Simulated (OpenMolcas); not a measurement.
# CH (SMILES [CH]) at 6 levels

We compute a comparison of 6 runs (UHF/6-31G**, UM06-2X/6-31G**, UPBE/6-31G**, USVWN5/6-31G**, ROMP2/6-31G**, ROCCSD(T)/6-31G**) of CH. 

The calculation is run with OpenMolcas 26.06.

## (1) Starting point

CH has 2 atoms, charge 0, and is taken as a doublet. As SMILES, `[CH]`. The C1–H2 distance was set to 1.684 Å, away from the relaxed value.

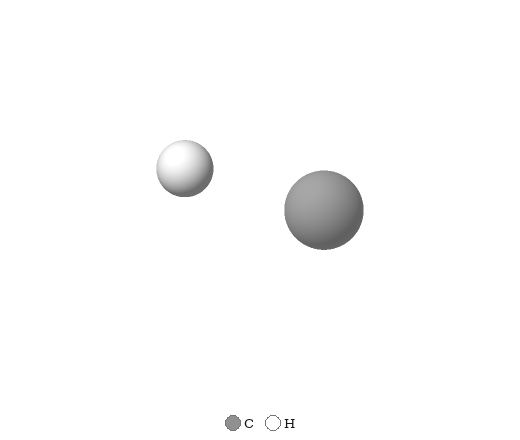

The structure, seen from a chosen angle (carbon grey, hydrogen white).

## (2) A single-point energy at UHF/6-31G(d,p) (spherical functions) (run 1)

Input file job.inp:

```
&GATEWAY
  BasLib=$CurrDir
  Coord
  2
  angstrom
  C        0.000000       0.000000      -0.565300
  H        0.000000       0.000000       1.118400
  Basis=6-31Gss
  Group=NoSym

&SEWARD

&SCF
  UHF
  Spin=2
  Thresholds=1e-10 1e-07 1e-07 1e-05
  PrOrbitals=1 1
```

The basis set 6-31G** is read from a file made from the Basis Set Exchange's data (not shown).

On the command line:

```console
$ export MOLCAS_MEM=1860
$ pymolcas job.inp > job.log
```

The log of the run:

```text
--- Start Module: gateway ---
[...]
--- Stop Module: gateway /rc=_RC_ALL_IS_WELL_ ---
--- Start Module: seward ---
[...]
      Basis functions           19
--- Stop Module: seward /rc=_RC_ALL_IS_WELL_ ---
--- Start Module: scf ---
[...]
       Convergence after  33 Iterations
[...]
::    Total SCF energy                                -38.1997922923
[...]
      Total spin, S                                     0.6778902791
[...]
      Total electronic charge=    7.000000
      Total            charge=   -0.000000
[...]
      Dipole Moment (debye):
      Origin of the operator (angstrom)=    0.0000    0.0000   -0.4348
                   X=  3.2545E-16               Y=  8.1458E-16               Z=  1.5736E-01           Total=  1.5736E-01
      Quadrupole Moment (debye*angstrom):
[...]
--- Stop Module: scf /rc=_RC_ALL_IS_WELL_ ---
[...]
```

It took 2.1 s on 1 thread of Arm Neoverse V1, shared host; peak memory 0.37 GiB.

## (3) The energy at UM06-2X/6-31G(d,p) (spherical functions) (run 2)

Input file job.input:

```
* CH Kohn-Sham DFT

&GATEWAY
  BasLib=$CurrDir
  Coord
  2
  angstrom
  C        0.000000       0.000000      -0.565300
  H        0.000000       0.000000       1.118400
  Basis=6-31Gss
  Group=NoSym

&SEWARD
  GridInput
  Grid=UltraFine
  End of Grid

&SCF
  UHF
  Spin=2
  KSDFT=M062X
  Thresholds=1e-10 1e-07 1e-07 1e-05
  PrOrbitals=1 1
```

The basis set 6-31G** is read from a file made from the Basis Set Exchange's data (not shown).

On the command line:

```console
$ export MOLCAS_MEM=1860
$ pymolcas job.input > job.log
```

The log of the run:

```text
--- Start Module: gateway ---
[...]
--- Stop Module: gateway /rc=_RC_ALL_IS_WELL_ ---
--- Start Module: seward ---
[...]
      Basis functions           19
--- Stop Module: seward /rc=_RC_ALL_IS_WELL_ ---
--- Start Module: scf ---
[...]
       Convergence after  39 Iterations
[...]
::    Total KS-DFT energy                             -38.3901207838
[...]
      Total spin, S                                     0.5166954414
[...]
      Total electronic charge=    7.000000
      Total            charge=   -0.000000
[...]
      Dipole Moment (debye):
      Origin of the operator (angstrom)=    0.0000    0.0000   -0.4348
                   X= -9.2789E-11               Y= -5.9031E-11               Z=  1.9007E-01           Total=  1.9007E-01
      Quadrupole Moment (debye*angstrom):
[...]
--- Stop Module: scf /rc=_RC_ALL_IS_WELL_ ---
[...]
```

Wall time 13 s (1 thread of Arm Neoverse V1, shared host); peak memory 0.37 GiB.

Runs 3 to 5 aren't shown in full; the table further down has their settings and results.

## (4) A single-point energy at ROCCSD(T)/6-31G(d,p) (spherical functions) (run 6)

Input file job.input:

```
>>> EXPORT MOLCAS_PRINT=2
&GATEWAY
BASLIB
$CurrDir
COORD
2
angstrom
C        0.000000       0.000000      -0.565300
H        0.000000       0.000000       1.118400
BASIS
6-31Gss
GROUP
NoSym
&SEWARD
&SCF
UHF
SPIN
2
THRESHOLDS
1e-10 1e-07 1e-07 1e-05
PRORBITALS
1 1
&RASSCF
FILEORB
$Project.UnaOrb
SPIN
2
NACTEL
1 0 0
INACTIVE
3
RAS2
1
OUTORBITALS
Canonical
ORBLISTING
Nothing
&MOTRA
JOBIPH
FROZEN
1
&CCSDT
CCT
TRIPLES
3
ITERATIONS
80
ACCURACY
1e-08
EXTRAPOLATION
5 4
```

The basis set 6-31G** is read from a file made from the Basis Set Exchange's data (not shown).

On the command line:

```console
$ export MOLCAS_MEM=1860
$ pymolcas job.input > job.log
```

The log of the run:

```text
--- Start Module: gateway ---
[...]
--- Stop Module: gateway /rc=_RC_ALL_IS_WELL_ ---
[...]
      Basis functions           19
[...]
       Convergence after  33 Iterations
[...]
::    Total SCF energy                                -38.1997922923
[...]
      Total spin, S                                     0.6778902791
[...]
      Number of active orbitals                  1
[...]
      Spin quantum number                      0.5
[...]
      Active orbitals                            1
[...]
      Number of CSFs                             1
[...]
      Number of root(s) required                 1
[...]
      Convergence after  9 iterations
[...]
      printout of CI-coefficients larger than  0.05 for root  1
      energy=     -38.186279
      conf/sym  1     Coeff  Weight
             1  u   1.00000 1.00000
      Natural orbitals and occupation numbers for root  1
      sym 1:   1.000000
      ************************************************************************************************************************
      *                                                    Final results                                                     *
[...]
::    RASSCF root number  1 Total energy:    -38.18627868
[...]
      Total electronic charge=    7.000000
      Total            charge=   -0.000000
[...]
      Dipole Moment (debye):
      Origin of the operator (angstrom)=    0.0000    0.0000   -0.4348
                   X=  5.3239E-13               Y= -9.3427E-14               Z=  1.5654E-01           Total=  1.5654E-01
      Quadrupole Moment (debye*angstrom):
[...]
--- Start Module: motra ---
[...]
      *** WARNING: Default frozen orbitals is overwritten by user input.
      *** Default values:   1
[...]
--- Stop Module: motra /rc=_RC_ALL_IS_WELL_ ---
--- Start Module: ccsdt ---
[...]
      Convergence after                    16  Iterations
      Total energy (diff) :     -38.30851823       0.00000001
[...]
 METHOD                       : CCSD+T(CCSD)+<T3(1)WT1>+<T3(1)UT2> = CCSD(T)
[...]
       CCSD     =       -38.3085182303449
[...]
--- Stop Module: ccsdt /rc=_RC_ALL_IS_WELL_ ---
[...]
```

Run time: 2.9 s. Hardware: 1 thread of Arm Neoverse V1, shared host; peak memory 0.37 GiB.

## (5) Overview of the runs

```
run                                    level  integration grid  frozen core orbitals  energy (Eh)  dipole moment (D)  HOMO energy (eV)  LUMO energy (eV)  wall time
  1        UHF/6-31G** (spherical functions)                 –                     –   -38.199792               0.16            -11.33              1.21      2.1 s
  2    UM06-2X/6-31G** (spherical functions)         UltraFine                     –   -38.390121               0.19             -8.65             -2.48       13 s
  3       UPBE/6-31G** (spherical functions)         UltraFine                     –   -38.357574               0.20             -5.78             -5.23      3.9 s
  4     USVWN5/6-31G** (spherical functions)         UltraFine                     –   -38.018072               0.30             -5.65             -5.56      3.6 s
  5      ROMP2/6-31G** (spherical functions)                 –                     1   -38.278256                  –                 –                 –      2.8 s
  6  ROCCSD(T)/6-31G** (spherical functions)                 –                     1   -38.311793                  –                 –                 –      2.9 s
```

## (6) What came out

| quantity | value |
| --- | --- |
| run 6: total energy | -38.31179 Eh |
| run 6: (T) correction | -3.27 mEh |

Over runs 1, 2, 3, 4 the dipole moment (its size) runs from 0.16 D (UHF/6-31G**) to 0.30 D (USVWN5/6-31G**). Totals of different functionals can't be ranked against each other. Spin contamination of the reference: run 1 ⟨S²⟩ = 1.14. All runs together took 28 s, the longest 13 s.
